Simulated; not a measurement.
CH4BrClSi

Input

```
crystal:
  periodic: [false, false, false]
  atoms:
    - {symbol: C, position_ang: [0.756286, 0.073613, -0.025456]}
    - {symbol: Br, position_ang: [-2.055279, -1.427771, -1.061438]}
    - {symbol: Cl, position_ang: [-1.148061, -1.036347, 2.318158]}
    - {symbol: Si, position_ang: [-1.032021, -0.134323, 0.452497]}
    - {symbol: H, position_ang: [1.255209, -0.906334, -0.069953]}
    - {symbol: H, position_ang: [0.832940, 0.552204, -1.014445]}
    - {symbol: H, position_ang: [1.276912, 0.700733, 0.715909]}
    - {symbol: H, position_ang: [-1.779233, 1.143374, 0.521097]}
basis:
  gaussian: {orbitals: def2-TZVPD}
hamiltonian: {xc: {name: PBE0}}
output: {forces: true, orbitals: {seedname: orbitals}}
```

Run with:

```sh
dft run input.yaml --threads 2 --pin off --max-ram 4350MiB --events-out events.jsonl --progress --plain --runs-dir runs
```

Geometry: B3LYP-D3(BJ)/def2-SVP.

All numbers below come from an electronic-structure code, isolated molecule in a Gaussian basis; Kohn-Sham density functional theory, functional PBE0.

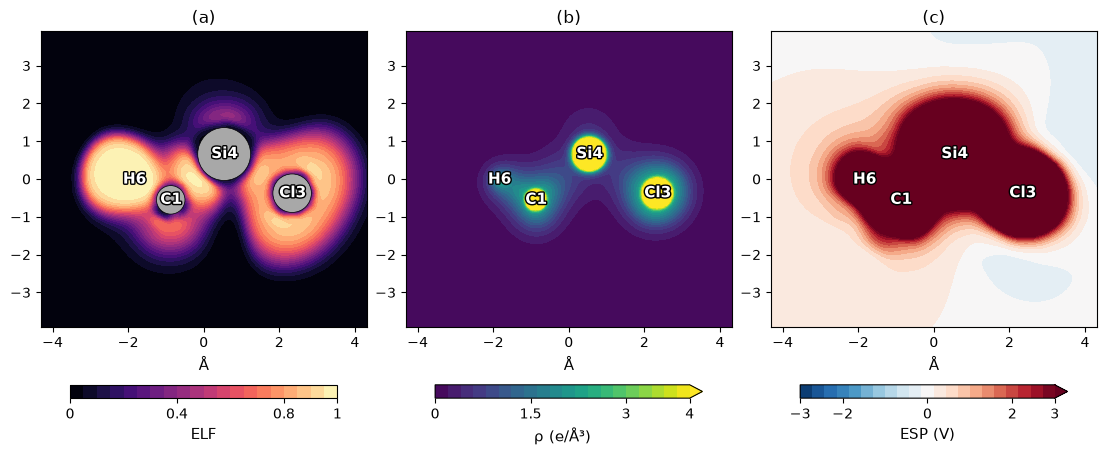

Figure 1. (a) electron localisation function; (b) total electron density; (c) molecular electrostatic potential on the plane of atoms Si4, C1 and H6. Grey discs cover the atomic cores in the ELF map.

### What does the map show?

The section cuts through C, Cl, Si and H sites. C–Si (1.86 Å): the density is about 0.99 e/Å³ at the midpoint; the ELF peaks at about 0.95 between the atoms (a covalent bond). Si–Cl (2.08 Å): ρ at the midpoint is about 0.88 e/Å³; the ELF peaks at about 0.85 between the atoms (a polar covalent bond). C–H (1.10 Å): ρ at the midpoint is about 1.9 e/Å³; the ELF climbs to about 1 towards the hydrogen, as it does in any bond to H: a covalent bond by its length. The ELF also peaks beside Cl3, away from the bonds: lone-pair regions. In this plane, outside the dense part of the molecule, the potential is most negative (−0.4 V) near Cl3.

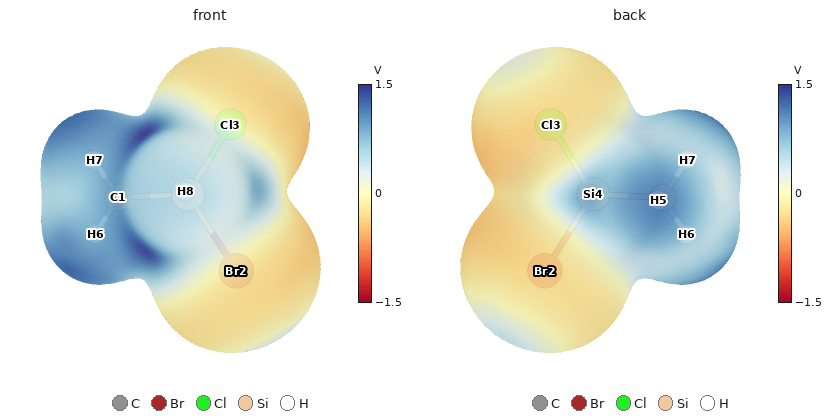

Figure 2. The electrostatic potential painted on the density surface at 0.002 e/bohr³, seen from the front and from behind; the colour scale runs from red (negative) to blue (positive).

### Where is the surface potential most negative and most positive?

The most negative region (about −0.5 V) lies over Br2 and Cl3, the most positive (about +1.4 V) over Si4. Br2 shows a σ-hole: about +0.4 V at the tip opposite its bond, against about −0.3 V on its flanks. Cl3 shows a σ-hole: about +0.2 V at the tip opposite its bond, against about −0.3 V on its flanks.

### How polar is the molecule by this calculation?

Its dipole moment is 2.08 D.

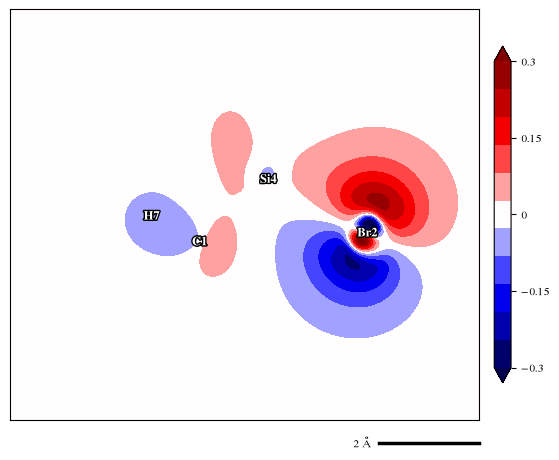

Figure 3. The HOMO−1 on the plane of atoms C1, Si4 and Br2 (values in Å⁻³ᐟ²; the overall sign is arbitrary).

### Describe this orbital and give its energy.

By Hirshfeld shares it lies mainly on Br2 (about 80 %) and Cl3 (about 15 %); largely a lone pair of Br2. Its energy is −8.64 eV.

Cost: the run behind this (8 atoms in its input) needed 12 s of wall time on 2 threads of Arm Neoverse V1. The host was shared with other jobs. The program was a development build.
